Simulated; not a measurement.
# interstitial Li in Si: molecular dynamics, part 3 of 3

Aim: see whether the interstitial stays in its void or moves on. The start is relaxed first. Runs: 220 steps of 1 fs under a Nosé-Hoover thermostat at 600 K; 200 steps of 1 fs under a Langevin thermostat at 840 K. The host cell (diamond) has 16 atoms, cell charge +1; the extra atom is the last.

DFT PBEsol, plane waves, PAW, scalar-relativistic, no spin polarisation. Earlier steps stand in the parts before.

### Step 10. What the atoms did

The trajectory, every 15 steps (energies from step 0); msd is the mean square displacement from the start, the centre of mass held:

| time (fs) | T (K) | potential energy change (meV/atom) | msd Li (Å²) | msd Si (Å²) |
| --- | --- | --- | --- | --- |
| 0.0 | 791 | 0.0 | 0.000 | 0.000 |
| 15.0 | 385 | 46.8 | 0.027 | 0.011 |
| 30.0 | 562 | 25.9 | 0.025 | 0.022 |
| 45.0 | 633 | 12.1 | 0.106 | 0.027 |
| 60.0 | 515 | 46.7 | 0.241 | 0.032 |
| 75.0 | 705 | 50.7 | 0.354 | 0.038 |
| 90.0 | 718 | 70.8 | 0.273 | 0.056 |
| 105.0 | 660 | 92.6 | 0.069 | 0.076 |
| 120.0 | 838 | 72.0 | 0.126 | 0.082 |
| 135.0 | 910 | 78.3 | 0.143 | 0.080 |
| 150.0 | 870 | 62.1 | 0.309 | 0.066 |
| 165.0 | 551 | 90.4 | 0.451 | 0.060 |
| 180.0 | 732 | 71.0 | 0.354 | 0.054 |
| 195.0 | 920 | 38.9 | 0.136 | 0.044 |
| 200.0 | 871 | 48.4 | 0.082 | 0.042 |

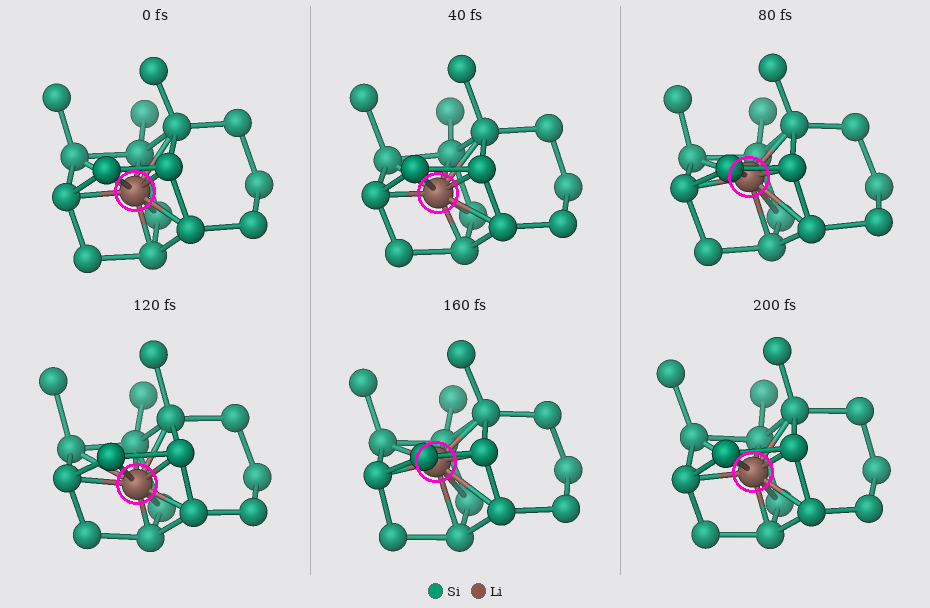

Six frames of the run, seen slightly off an axis. Each atom of the cell is drawn once, at one copy chosen for all pictures, so bonds across the cell's faces may be missing. Atoms are followed across the cell's faces. Sticks are the contacts of the first frame, kept unless stretched by 40 %.

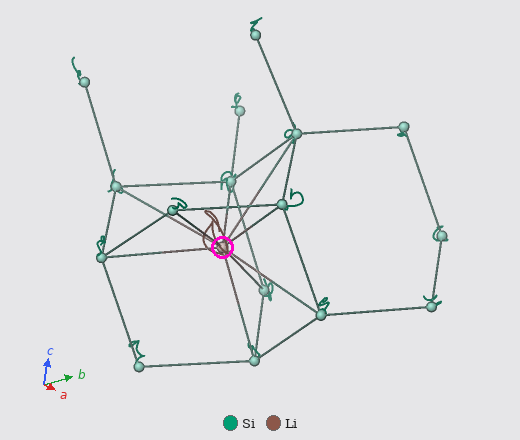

The track of every atom over the whole run, drawn from its starting place (pale balls).

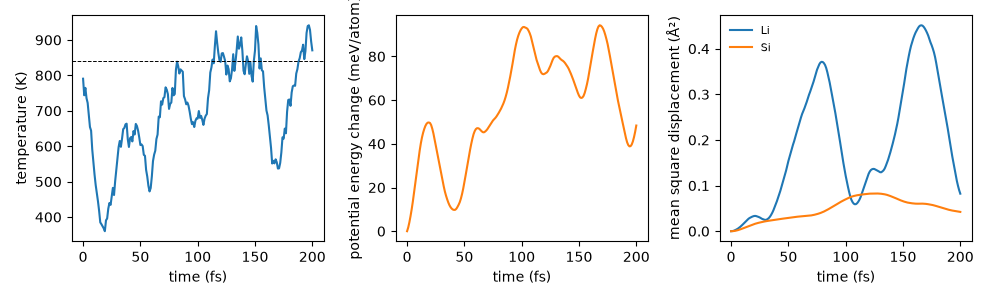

Traces against time; each panel has its own scale. The dashed line is the set temperature.

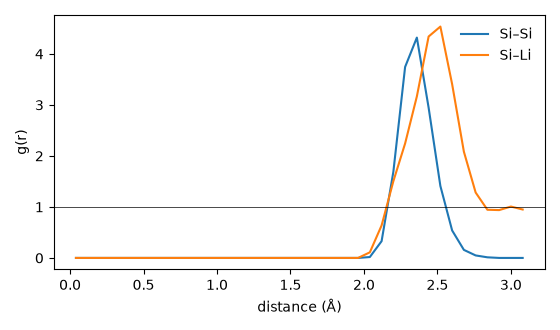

Pair distribution functions over the second half of the run, in bins of 0.08 Å, lightly smoothed, out to 3.1 Å.

First peaks of g(r) (not always the tallest), and, where a minimum follows, the mean number of second-named atoms round a first-named one up to the next minimum:

| pair | peak (Å) | height | minimum (Å) | neighbours |
| --- | --- | --- | --- | --- |
| Si–Si | 2.36 | 4.3 | - | - |
| Si–Li | 2.52 | 4.5 | - | - |

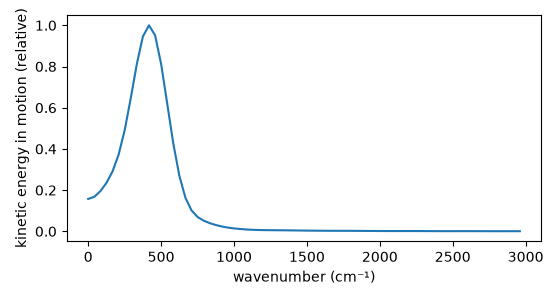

Power spectrum of the mass-weighted velocities; a run of 200 fs resolves no finer than about 330 cm⁻¹.

Maxima of the velocity power spectrum (cm⁻¹, relative height; resolution about 330 cm⁻¹): 420 (100).

### Step 11. Snapshots as a file

Extended XYZ, with forces in eV/Å:

```xyz
17
Lattice="0.000 5.430 5.430 5.430 0.000 5.430 5.430 5.430 0.000" Properties=species:S:1:pos:R:3:forces:R:3 pbc="T T T" time_fs=33.0 T=598 dE=0.3083
Si    0.101   -0.021   -0.080    0.118   -0.244    0.862
Si    1.361    1.474    1.275   -0.316   -0.906    0.613
Si    2.621    2.859   -0.077    0.613   -0.720   -0.503
Si    4.134    3.989    1.252   -0.069    1.192    0.857
Si    2.797   -0.009    2.728   -0.621    0.906   -0.178
Si    4.212    1.364    4.084   -1.547   -0.454    0.885
Si    5.459    2.711    2.821    0.323    0.888   -1.402
Si    6.775    4.240    3.971    0.206   -0.980    0.148
Si   -0.094    2.637    2.719    0.833   -0.648    1.216
Si    1.370    4.006    4.034   -0.256   -0.214   -0.561
Si    2.697    5.373    2.703    0.560   -0.434   -0.394
Si    4.031    6.646    4.174   -0.192    0.824   -0.830
Si    2.684    2.677    5.403    0.070   -0.468    0.299
Si    4.015    3.938    6.883    0.246    0.593   -1.490
Si    5.547    5.370    5.468   -1.677   -0.601    0.389
Si    6.717    6.744    6.827    1.500    0.699    0.333
Li    4.015    6.693    6.750    0.211    0.566   -0.243
17
Lattice="0.000 5.430 5.430 5.430 0.000 5.430 5.430 5.430 0.000" Properties=species:S:1:pos:R:3:forces:R:3 pbc="T T T" time_fs=67.0 T=682 dE=0.7692
Si    0.196   -0.054    0.047   -0.487    0.671   -0.482
Si    1.445    1.478    1.332    0.504    0.001   -0.712
Si    2.770    2.918   -0.182   -0.160   -0.560    0.725
Si    4.192    4.161    1.416    0.440   -0.665   -1.220
Si    2.846    0.106    2.602   -0.488   -1.659   -0.048
Si    4.074    1.272    4.136    2.072   -0.372   -0.669
Si    5.501    2.741    2.764    0.453   -0.335    0.919
Si    6.796    4.213    4.021   -0.213    0.899   -0.623
Si   -0.002    2.499    2.822   -0.266    0.631   -1.255
Si    1.322    3.974    3.951    0.342    0.086    0.958
Si    2.704    5.286    2.632   -0.737    0.800    0.515
Si    3.990    6.636    4.025   -0.438    0.104    0.584
Si    2.733    2.614    5.284   -0.699    0.949    0.662
Si    4.141    3.859    6.702   -1.483   -0.777    2.005
Si    5.252    5.272    5.496    2.701    1.278   -1.358
Si    6.902    6.789    6.775   -1.303   -0.385   -0.243
Li    4.295    7.188    6.518   -0.236   -0.670    0.236
17
Lattice="0.000 5.430 5.430 5.430 0.000 5.430 5.430 5.430 0.000" Properties=species:S:1:pos:R:3:forces:R:3 pbc="T T T" time_fs=100.0 T=678 dE=1.5778
Si    0.185   -0.063    0.006    0.237   -0.407   -0.491
Si    1.504    1.440    1.089    0.513    0.166    0.873
Si    2.903    2.972   -0.100   -1.078    0.355   -0.641
Si    4.324    4.101    1.397   -0.552    0.147    1.378
Si    2.799   -0.091    2.511    0.053    2.131    0.365
Si    4.327    1.184    4.021   -1.704    0.220   -0.129
Si    5.673    2.721    2.987    0.337    0.157   -1.956
Si    6.891    4.416    4.044    0.157   -1.473    0.535
Si   -0.006    2.461    2.574    0.720    0.638    1.278
Si    1.431    3.931    4.107   -1.352    0.545   -2.380
Si    2.618    5.371    2.579    0.295   -0.787    0.231
Si    3.877    6.762    3.965    1.157   -0.171   -0.021
Si    2.717    2.571    5.252    1.899   -0.859    0.192
Si    3.907    3.755    6.874    1.600    0.219   -1.847
Si    5.433    5.470    5.384   -2.619   -1.625   -0.514
Si    6.818    6.707    6.536    0.461    1.094    2.495
Li    4.266    7.052    6.645   -0.118   -0.352    0.621
17
Lattice="0.000 5.430 5.430 5.430 0.000 5.430 5.430 5.430 0.000" Properties=species:S:1:pos:R:3:forces:R:3 pbc="T T T" time_fs=133.0 T=838 dE=1.3479
Si    0.229   -0.212   -0.204   -0.476    1.027    1.278
Si    1.645    1.466    1.042   -1.492   -0.344   -0.483
Si    2.901    3.102   -0.100    1.225   -1.352    0.815
Si    4.311    4.150    1.570    0.706    0.100   -1.014
Si    2.840    0.121    2.494   -0.398   -1.869   -0.192
Si    4.258    1.202    3.901    1.346    0.315    1.226
Si    5.879    2.687    2.832   -1.601    1.518    1.204
Si    7.008    4.358    4.056   -1.218    0.533   -0.504
Si    0.117    2.544    2.538   -1.381   -1.584   -1.014
Si    1.327    3.850    3.772    2.139    0.220    1.964
Si    2.659    5.367    2.672   -0.100    0.809   -0.388
Si    3.967    6.806    3.989    0.418    0.472   -0.227
Si    2.902    2.511    5.234   -1.722    0.391   -0.319
Si    4.110    3.845    6.659   -0.350    0.588    0.695
Si    5.231    5.315    5.315    1.374    0.968   -0.017
Si    6.766    6.851    6.729    1.647   -2.112   -2.058
Li    4.290    7.021    6.930   -0.119    0.321   -0.966
17
Lattice="0.000 5.430 5.430 5.430 0.000 5.430 5.430 5.430 0.000" Properties=species:S:1:pos:R:3:forces:R:3 pbc="T T T" time_fs=167.0 T=552 dE=1.5929
Si    0.275   -0.242   -0.194   -0.871   -0.222   -0.965
Si    1.459    1.327    0.874    1.804    0.310    0.905
Si    2.952    2.976   -0.128   -1.199    0.481   -0.249
Si    4.397    4.180    1.526   -0.704    0.497   -1.279
Si    2.807    0.018    2.481    0.247    1.431    0.456
Si    4.402    1.384    3.975   -1.290   -1.574    0.073
Si    5.693    2.804    2.800    1.392   -0.842   -0.690
Si    6.874    4.355    4.030    1.717   -1.103   -0.827
Si    0.102    2.391    2.385    0.408    1.616    0.335
Si    1.607    3.804    3.776   -2.026    0.647   -0.778
Si    2.807    5.474    2.684    0.234   -1.177   -0.025
Si    4.154    6.825    3.922   -0.304    0.773   -0.029
Si    2.820    2.648    5.194    1.480   -1.028    1.270
Si    4.089    3.955    6.737    0.537   -0.123   -0.931
Si    5.424    5.454    5.253   -0.472   -1.322    1.356
Si    7.033    6.585    6.562   -0.953    1.765   -0.002
Li    4.572    7.233    6.274    0.012   -0.123    1.376
17
Lattice="0.000 5.430 5.430 5.430 0.000 5.430 5.430 5.430 0.000" Properties=species:S:1:pos:R:3:forces:R:3 pbc="T T T" time_fs=200.0 T=871 dE=0.8222
Si    0.168   -0.212   -0.420    0.588    0.259    1.497
Si    1.614    1.279    0.904   -1.200    0.308   -0.042
Si    2.822    2.973   -0.120    1.784   -0.934   -0.069
Si    4.319    4.231    1.277    0.372   -0.914    0.121
Si    2.888    0.245    2.537   -0.610   -1.813   -0.043
Si    4.324    1.305    3.944    0.879    1.281   -0.614
Si    5.859    2.766    2.665   -0.816   -0.255   -0.771
Si    7.068    4.218    3.900   -0.669    1.249    0.022
Si    0.294    2.707    2.328   -0.865   -1.429    0.083
Si    1.530    3.903    3.751    1.800   -0.067    0.881
Si    2.922    5.428    2.651    0.077    1.040    0.218
Si    4.306    6.972    3.921   -0.108   -0.612    0.082
Si    3.033    2.598    5.313   -1.500    0.627   -1.136
Si    4.105    3.995    6.721    0.855    1.253    0.133
Si    5.554    5.310    5.342   -0.095    0.792   -0.626
Si    7.058    6.748    6.577   -0.441   -0.711    0.833
Li    4.391    7.043    6.699   -0.040   -0.066   -0.568
```

Reading of run 2. Against a set 840 K the second half averages 780 K with a spread of 108 K (in equilibrium 17 atoms would scatter by about 166 K, over a far longer run). No atom gets farther than 0.67 Å from its start, with the drift of the whole removed, against a typical distance of 2.3 Å between sites at the start. The interstitial Li17 strays up to 0.68 Å from where this run began and ends 0.29 Å from it (the host's drift taken out), so it has kept its site.

### Step 12. Outcome

This closing draws on all 3 parts.

| quantity | value |
| --- | --- |
| relaxation of the start | 2 moves, 0.117 eV lower |
| run 1: length | 220 steps of 1 fs |
| run 1: temperature, first and last step | 600 and 465 K |
| run 1: temperature, second half | mean 360 K, from 202 to 540 K |
| run 1: potential energy, second half | +42 meV/atom from this run's first step |
| run 1: largest change of the conserved energy | 0.09 meV/atom |
| run 1: mean square displacement, second half | Li 0.058, Si 0.011 Å² |
| run 2: length | 200 steps of 1 fs |
| run 2: temperature, first and last step | 791 and 871 K |
| run 2: temperature, second half | mean 780 K, from 537 to 941 K |
| run 2: potential energy, second half | +73 meV/atom from this run's first step |
| run 2: mean square displacement, second half | Li 0.232, Si 0.066 Å² |

**Reading.** Mean temperatures of the second halves: 360 K, 780 K. In the last run: the interstitial Li17 strays up to 0.68 Å from where this run began and ends 0.29 Å from it (the host's drift taken out), so it has kept its site. 200 fs on 17 atoms is far too short and small for converged averages. The charged cell sits in a uniform background, with no correction for images. Accuracy level and mesh were kept low to afford the steps.

Wall time of the runs with 17 atoms in the input: PBEsol relaxation, 25 s; PBEsol dynamics run (2 runs), 10 to 15 min each. They ran on one thread of Arm Neoverse V1. Launch command: `dft run input.yaml --threads 1 --pin off --max-ram 3072MiB --backend cpu --events-out ev --progress --plain --runs-dir out`. The times give a sense of scale, and aren't a controlled comparison. The machines were shared, so the times are rough. The program was a development build.
